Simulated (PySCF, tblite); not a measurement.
# C20H10BN: electronic excitations, NMR shifts

Wanted: electronic excitations, NMR shifts for C20H10BN (`C1=CC2=CC=c3c2c2c4c3cc3cccc5cc(c4c53)NB12`).

Programs: tblite 0.8.0 and PySCF 2.14.0, with routines of our own; each step states its level. All values are computed. Atoms count from 0.

## (1) The system as given

32 atoms, charge 0, multiplicity 1; geometry from: force field, distance geometry or constructed start.

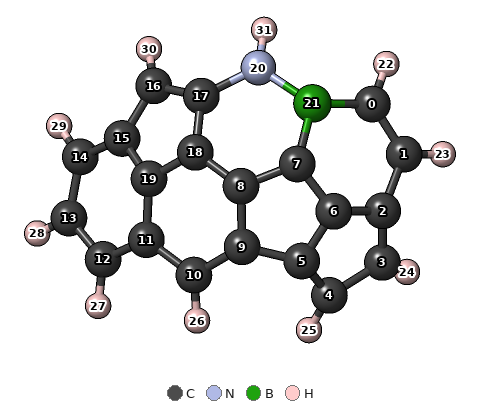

The starting geometry (carbon dark grey, nitrogen light blue, boron green, hydrogen pink).

## (2) Optimising the geometry with GFN2-xTB

The job: settings as JSON, then the geometry in Å.

```
{"job": {"kind": "relax", "xc": "GFN2-xTB", "basis": "xTB"}, "charge": 0, "multiplicity": 1}
C     -3.122500     1.732200     0.293400
C     -3.792100     0.553600     0.352300
C     -3.289000    -0.641600    -0.383700
C     -3.203900    -1.874800     0.096800
C     -1.995900    -2.520100    -0.472500
C     -1.444600    -1.619400    -1.287600
C     -2.225900    -0.504000    -1.347000
C     -1.446100     0.617900    -1.422200
C     -0.147100     0.164600    -1.468000
C     -0.108400    -1.231700    -1.387300
C      1.044700    -1.893000    -0.886100
C      2.118300    -1.097500    -0.396500
C      3.165900    -1.600500     0.400400
C      3.944900    -0.715300     1.185300
C      3.628500     0.669100     1.245500
C      2.614600     1.146100     0.420700
C      1.847400     2.309900     0.527700
C      0.729000     2.128100    -0.302600
C      0.887100     0.918900    -0.948600
C      1.993800     0.300400    -0.457300
N     -0.585400     2.704800    -0.079300
B     -1.807400     1.897300    -0.584900
H     -3.446300     2.566100     0.919600
H     -4.634300     0.441700     1.030900
H     -3.703300    -2.216600     1.001100
H     -1.471900    -3.347200    -0.018800
H      1.028500    -2.956400    -0.700300
H      3.329500    -2.668400     0.476900
H      4.717700    -1.112300     1.828600
H      4.119400     1.312000     1.965800
H      1.961100     3.067700     1.288900
H     -0.715500     3.487300     0.595100
```

Started as:

```console
OMP_NUM_THREADS=1 python large_run.py task.json out
```

This one command runs all jobs of the session in turn.

Log:

```text
step      E/eV     max force
  0   -1412.96126    4.905
  1   -1414.00205    3.351
  2   -1414.26301    1.054
  3   -1414.34589    0.601
  4   -1414.39686    0.499
  5   -1414.44399    0.468
  6   -1414.47817    0.395
  7   -1414.50485    0.305
  8   -1414.53040    0.336
  9   -1414.55216    0.280
 10   -1414.57138    0.327
 11   -1414.59053    0.339
 12   -1414.60994    0.336
 13   -1414.62814    0.263
 14   -1414.64496    0.306
 15   -1414.66139    0.340
 16   -1414.67845    0.265
 17   -1414.69469    0.278
 18   -1414.70809    0.235
 19   -1414.71856    0.192
 20   -1414.72719    0.158
 21   -1414.73379    0.141
 22   -1414.73833    0.126
 23   -1414.74204    0.116
 24   -1414.74612    0.113
 25   -1414.75066    0.127
 26   -1414.75507    0.134
 27   -1414.75933    0.136
 28   -1414.76382    0.131
 29   -1414.76845    0.124
 30   -1414.77257    0.129
 31   -1414.77598    0.121
 32   -1414.77926    0.122
 33   -1414.78309    0.132
 34   -1414.78763    0.151
 35   -1414.79251    0.153
 36   -1414.79729    0.128
 37   -1414.80170    0.143
 38   -1414.80587    0.143
 39   -1414.81001    0.152
 40   -1414.81408    0.129
 41   -1414.81762    0.107
 42   -1414.82041    0.093
 43   -1414.82257    0.088
 44   -1414.82461    0.081
 45   -1414.82677    0.081
 46   -1414.82887    0.082
 47   -1414.83086    0.080
 48   -1414.83289    0.098
 49   -1414.83514    0.095
 50   -1414.83740    0.088
 51   -1414.83934    0.074
 52   -1414.84100    0.068
 53   -1414.84252    0.078
 54   -1414.84385    0.075
 55   -1414.84487    0.050
 56   -1414.84563    0.051
 57   -1414.84628    0.045
 58   -1414.84688    0.046
 59   -1414.84735    0.043
 60   -1414.84768    0.030
 61   -1414.84789    0.029
 62   -1414.84805    0.026
 63   -1414.84818    0.019
```

Relaxation path:

| step | energy from step 0 (eV) | largest force (eV/Å) |
| --- | --- | --- |
| 0 | 0.0000 | 4.9046 |
| 1 | -1.0408 | 3.3506 |
| 2 | -1.3017 | 1.0540 |
| 3 | -1.3846 | 0.6010 |
| 4 | -1.4356 | 0.4987 |
| 5 | -1.4827 | 0.4678 |
| 6 | -1.5169 | 0.3954 |
| 7 | -1.5436 | 0.3047 |
| 8 | -1.5691 | 0.3357 |
| 12 | -1.6487 | 0.3360 |
| 17 | -1.7334 | 0.2774 |
| 21 | -1.7725 | 0.1410 |
| 26 | -1.7938 | 0.1341 |
| 31 | -1.8147 | 0.1213 |
| 35 | -1.8312 | 0.1525 |
| 40 | -1.8528 | 0.1289 |
| 45 | -1.8655 | 0.0805 |
| 49 | -1.8739 | 0.0952 |
| 54 | -1.8826 | 0.0754 |
| 59 | -1.8861 | 0.0424 |
| 60 | -1.8864 | 0.0302 |
| 61 | -1.8866 | 0.0291 |
| 62 | -1.8868 | 0.0267 |
| 63 | -1.8869 | 0.0193 |

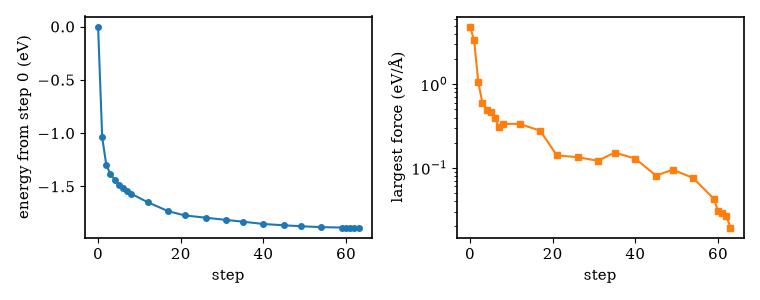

Energy and largest force along the relaxation.

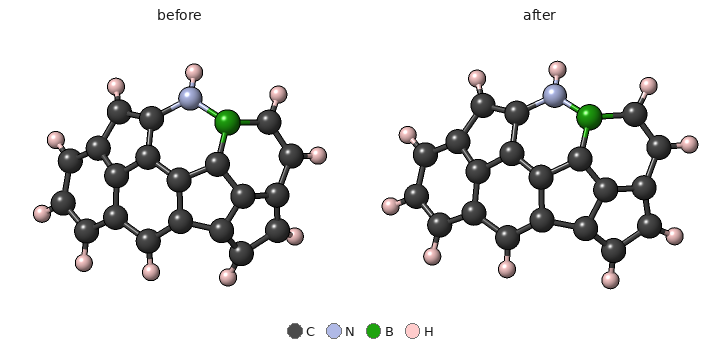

Before and after, at one scale.

Distances of close pairs at the start and the end, largest changes first:

| bond | before (Å) | after (Å) | change (Å) |
| --- | --- | --- | --- |
| N20–B21 | 1.550 | 1.433 | -0.117 |
| C5–C6 | 1.363 | 1.468 | +0.105 |
| C5–C9 | 1.395 | 1.476 | +0.081 |
| C15–C16 | 1.398 | 1.467 | +0.069 |
| C17–C18 | 1.380 | 1.445 | +0.065 |
| C17–N20 | 1.453 | 1.391 | -0.062 |
| C7–C8 | 1.377 | 1.430 | +0.053 |
| C2–C3 | 1.326 | 1.378 | +0.051 |

The end geometry stands in the next job.

## (3) Vibrational analysis with GFN2-xTB

The job: settings as JSON, then the geometry in Å.

```
{"job": {"kind": "ir", "xc": "GFN2-xTB", "basis": "xTB"}, "charge": 0, "multiplicity": 1}
C     -3.247234     1.844504     0.096585
C     -3.975967     0.694355     0.121405
C     -3.432043    -0.575328    -0.315912
C     -3.513661    -1.902655     0.044109
C     -2.299324    -2.614311    -0.359174
C     -1.456424    -1.756637    -1.006753
C     -2.203725    -0.492801    -1.033556
C     -1.424247     0.597605    -1.182943
C     -0.098744     0.064413    -1.237415
C     -0.036418    -1.379387    -1.150906
C      1.167930    -1.945343    -0.795286
C      2.272406    -1.121516    -0.364025
C      3.477786    -1.530097     0.252565
C      4.242884    -0.611921     0.944395
C      3.876463     0.731915     1.156886
C      2.725841     1.187757     0.549321
C      1.825485     2.338114     0.683705
C      0.668544     2.104407    -0.025658
C      0.863509     0.843151    -0.704264
C      2.058381     0.253382    -0.272132
N     -0.623020     2.614772     0.051817
B     -1.764436     1.887552    -0.418236
H     -3.728903     2.718773     0.522026
H     -4.963404     0.686922     0.568209
H     -4.282426    -2.362660     0.641608
H     -2.111283    -3.634388    -0.071748
H      1.263709    -3.016232    -0.677800
H      3.786383    -2.564851     0.220069
H      5.154477    -0.957993     1.411239
H      4.471865     1.348309     1.814971
H      2.016512     3.168118     1.341079
H     -0.720047     3.401032     0.682302
```

Log:

```text
mode    cm-1     km/mol
  1      72.1      0.31
  2      94.5      0.31
  3     156.6      0.08
  4     164.4      1.72
  5     213.0      0.33
  6     224.8      1.59
  7     268.7      0.77
  8     303.2      0.12
  9     312.8      2.64
 10     327.3      0.24
 11     360.9      0.12
 12     399.2      0.09
 13     424.0      0.21
 14     428.2      0.99
 15     453.3      1.02
 16     500.3      1.17
 17     504.9      1.67
 18     517.4      5.53
 19     538.7      6.12
 20     549.1      2.46
 21     562.7      0.56
 22     573.3      1.92
 23     583.3      1.70
 24     604.8      4.46
 25     630.0      2.37
 26     643.0     11.77
 27     656.3      1.01
 28     683.0     15.30
 29     697.6      9.93
 30     711.6     66.15
 31     722.5      0.17
 32     731.1     15.57
 33     750.9      2.95
 34     771.0      1.60
 35     774.6     21.82
 36     782.5     18.78
 37     791.2      8.98
 38     799.2     30.41
 39     826.9      2.22
 40     840.4      2.67
 41     850.1     14.75
 42     871.0      1.15
 43     906.6      3.47
 44     915.7      0.74
 45     937.3      0.58
 46     969.1      5.19
 47     995.8      8.40
 48    1008.8     13.97
 49    1029.5      6.27
 50    1074.4      1.59
 51    1087.9     16.10
 52    1098.4     23.00
 53    1122.3      7.81
 54    1144.1      6.17
 55    1174.7     17.47
 56    1184.9     33.79
 57    1192.2     25.89
 58    1199.3      6.87
 59    1211.1     16.09
 60    1225.3     51.40
 61    1240.5      1.54
 62    1258.4     15.23
 63    1292.5     12.73
 64    1322.3      6.63
 65    1330.7      2.49
 66    1338.4     11.23
 67    1353.4      3.33
 68    1377.7      2.25
 69    1390.4     14.28
 70    1438.5     36.83
 71    1456.0     32.19
 72    1467.3     10.09
 73    1479.0     13.04
 74    1484.8      5.91
 75    1506.5     53.99
 76    1560.2     31.69
 77    1573.9      0.47
 78    1593.1      1.26
 79    1652.2     18.86
 80    1701.2     16.00
 81    3018.8     33.71
 82    3037.4    157.78
 83    3067.3     13.23
 84    3068.6      8.88
 85    3076.1     78.83
 86    3085.3    107.42
 87    3109.3     18.31
 88    3119.5     55.28
 89    3123.1     27.61
 90    3401.1      1.60
```

Which atoms move in the most intense modes:

| cm⁻¹ | km/mol | atoms |
| --- | --- | --- |
| 712 | 66.2 | H31 55 %, N20 14 % |
| 1225 | 51.4 | C15 15 %, C16 10 % |
| 1438 | 36.8 | C11 14 %, C19 12 %, C12 11 % |
| 1506 | 54.0 | C1 29 %, C0 25 %, C17 17 % |
| 3037 | 157.8 | H23 70 %, H22 22 % |
| 3076 | 78.8 | H29 51 %, H27 36 % |
| 3085 | 107.4 | H27 42 %, H28 35 %, H29 14 % |
| 3120 | 55.3 | H25 68 %, H24 24 % |

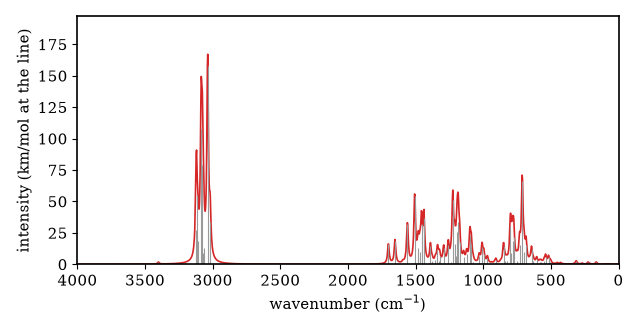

The infrared spectrum from these modes, unscaled. Lines are broadened to a width of 14 cm⁻¹ (Lorentzian).

## (4) Electronic excitations: TDDFT PBE0/def2-SVP

Settings changed since step 3:

```diff
@@ -1,2 +1,2 @@
-{"job": {"kind": "ir", "xc": "GFN2-xTB", "basis": "xTB"}, "charge": 0, "multiplicity": 1}
+{"job": {"kind": "uv", "basis": "def2-SVP", "grid": 1, "kgrid": 0, "vcut": 1.5, "nstates": 6, "ntriplets": 2, "tda": false, "delta": [], "pop": true, "xc": "PBE0"}, "charge": 0, "multiplicity": 1}
 C     -3.247234     1.844504     0.096585
```

Method: TDDFT PBE0/def2-SVP, vertical, gas phase, core orbitals frozen in the response, virtual orbitals cut by energy.

Log:

```text
start: PBE on a coarse grid of 28228 points
cycle   1  E = -845.7030821742  dE =  4.077e+00  |g| = 7.436e-01  |ddm| = 8.284e+00
cycle   2  E = -845.4629845361  dE =  2.401e-01  |g| = 1.175e+00  |ddm| = 3.479e+00
cycle   3  E = -845.7766891870  dE = -3.137e-01  |g| = 5.240e-01  |ddm| = 2.680e+00
cycle   4  E = -845.8429438503  dE = -6.625e-02  |g| = 2.766e-01  |ddm| = 1.073e+00
cycle   5  E = -845.8636998145  dE = -2.076e-02  |g| = 1.453e-01  |ddm| = 5.899e-01
cycle   6  E = -845.8698430716  dE = -6.143e-03  |g| = 6.913e-02  |ddm| = 3.113e-01
cycle   7  E = -845.8712674560  dE = -1.424e-03  |g| = 2.371e-02  |ddm| = 1.324e-01
cycle   8  E = -845.8713866230  dE = -1.192e-04  |g| = 1.206e-02  |ddm| = 4.959e-02
cycle   9  E = -845.8714286655  dE = -4.204e-05  |g| = 3.206e-03  |ddm| = 2.014e-02
final grid: 125485 points
cycle  10  E = -846.1055167327  dE = -1.113e-02  |g| = 4.972e-02  |ddm| = 1.210e+00
cycle  11  E = -846.1044510038  dE =  1.066e-03  |g| = 7.623e-02  |ddm| = 2.153e-01
cycle  12  E = -846.1060293763  dE = -1.578e-03  |g| = 3.359e-02  |ddm| = 1.619e-01
cycle  13  E = -846.1063874109  dE = -3.580e-04  |g| = 6.344e-03  |ddm| = 5.256e-02
cycle  14  E = -846.1063929999  dE = -5.589e-06  |g| = 3.496e-03  |ddm| = 1.411e-02
cycle  15  E = -846.1063963677  dE = -3.368e-06  |g| = 1.692e-03  |ddm| = 7.066e-03
cycle  16  E = -846.1063987881  dE = -2.420e-06  |g| = 7.465e-04  |ddm| = 3.684e-03
cycle  17  E = -846.1063970786  dE =  1.709e-06  |g| = 2.211e-04  |ddm| = 1.468e-03
cycle  18  E = -846.1063992215  dE = -2.143e-06  |g| = 8.495e-05  |ddm| = 5.511e-04
converged SCF energy = -846.1063992215

Static polarisability (au): isotropic 258.110, principal 116.287 257.262 400.782

Singlet excitations
state   eV       nm        f      main configurations
  1   1.4245    870.4   0.00742   H->L 0.94
  2   1.9494    636.0   0.02163   H-1->L 0.79, H-2->L 0.16
  3   2.2455    552.1   0.05272   H-2->L 0.75, H-1->L 0.11
  4   2.9426    421.3   0.01764   H-3->L 0.75, H->L+1 0.13
  5   3.1858    389.2   0.04017   H-1->L+1 0.68, H->L+1 0.28
  6   3.3715    367.7   0.20209   H->L+1 0.48, H-1->L+1 0.23, H-3->L 0.13

Triplet excitations (Tamm-Dancoff, eV): 0.8180 1.3114
```

Wall time 94 s (1 thread of Arm Neoverse V1, shared host); peak memory 0.67 GiB.

The orbitals next to the gap, with their largest atomic shares:

| orbital | eV | atoms |
| --- | --- | --- |
| HOMO−4 | -8.14 | C13 15 %, C14 14 %, C1 10 % |
| HOMO−3 | -7.13 | C9 16 %, C0 12 %, C1 8 % |
| HOMO−2 | -6.35 | C6 15 %, C18 13 %, C13 12 % |
| HOMO−1 | -5.96 | C16 18 %, C19 16 %, C17 12 % |
| HOMO | -5.62 | C5 12 %, C3 11 %, C2 10 % |
| LUMO | -3.28 | C3 14 %, C7 12 %, C5 9 % |
| LUMO+1 | -1.81 | C10 17 %, C12 11 %, C14 9 % |
| LUMO+2 | -0.74 | C1 17 %, B21 13 %, C0 8 % |
| LUMO+3 | 0.32 | C0 14 %, C1 12 %, C7 10 % |

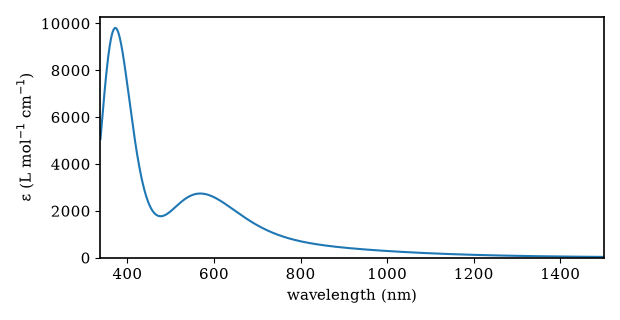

Absorption spectrum: each of the 6 states is a Gaussian band of 0.4 eV half-width at 1/e. Beyond the last state computed it falls off for lack of states.

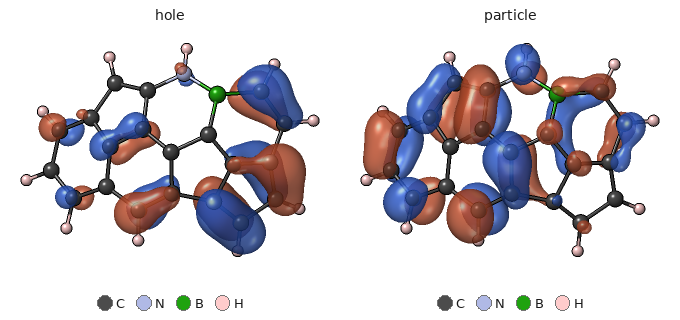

Leading natural transition orbitals of singlet state 6: the electron leaves the hole (left) for the particle orbital (right).

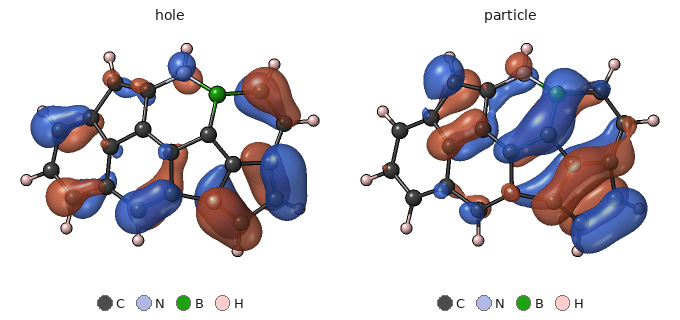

Leading natural transition orbitals of singlet state 1: the electron leaves the hole (left) for the particle orbital (right).

Ground-state properties from the same run:

| property | computed |
| --- | --- |
| dipole moment (D) | 2.71 |
| polarisability (Å³) | 38.25 |
| HOMO–LUMO gap (eV) | 2.34 |
| −ε(HOMO) (eV) | 5.62 |

Orbitals, density, ELF and potential are computed afterwards from the orbital file.

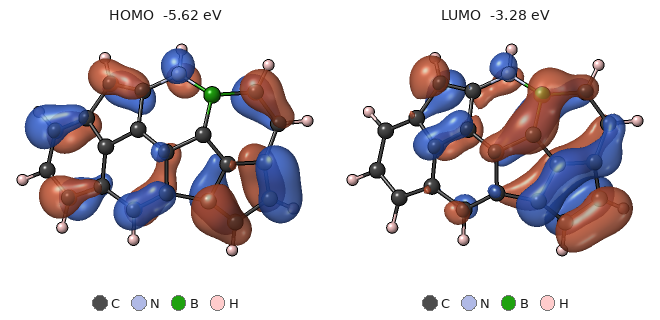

PBE0/def2-SVP orbitals near the gap, drawn at the value that encloses 70 % of each; the two colours are the two signs.

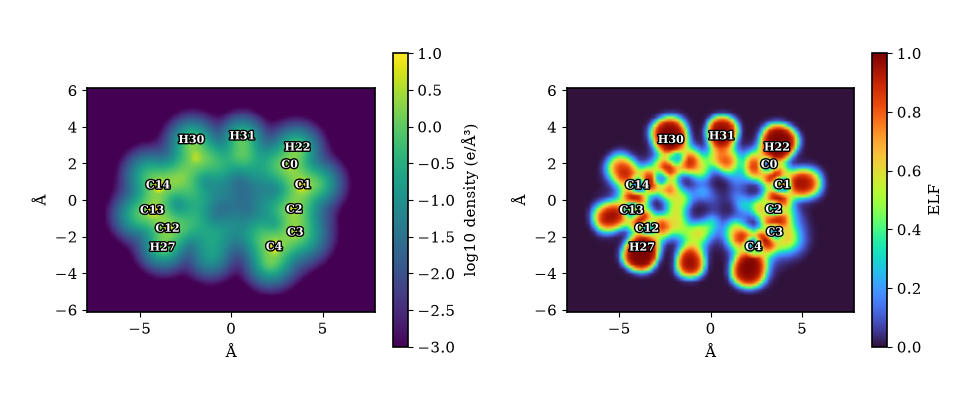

Density (left) and ELF (right) in a plane through or near 12 of the atoms.

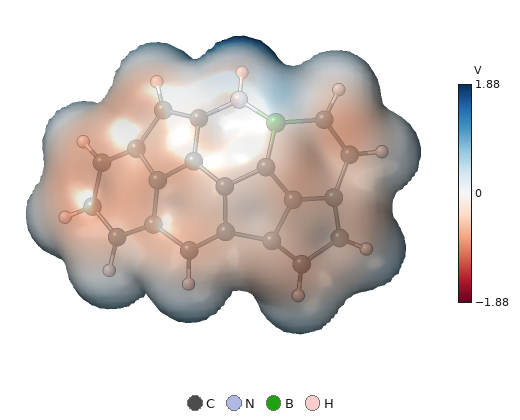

Electrostatic potential on the surface of density 0.002 e/bohr³; red is low, blue high. It runs from -0.71 V near C13 to 1.88 V near H31.

(Continued in part 2 of 2.)
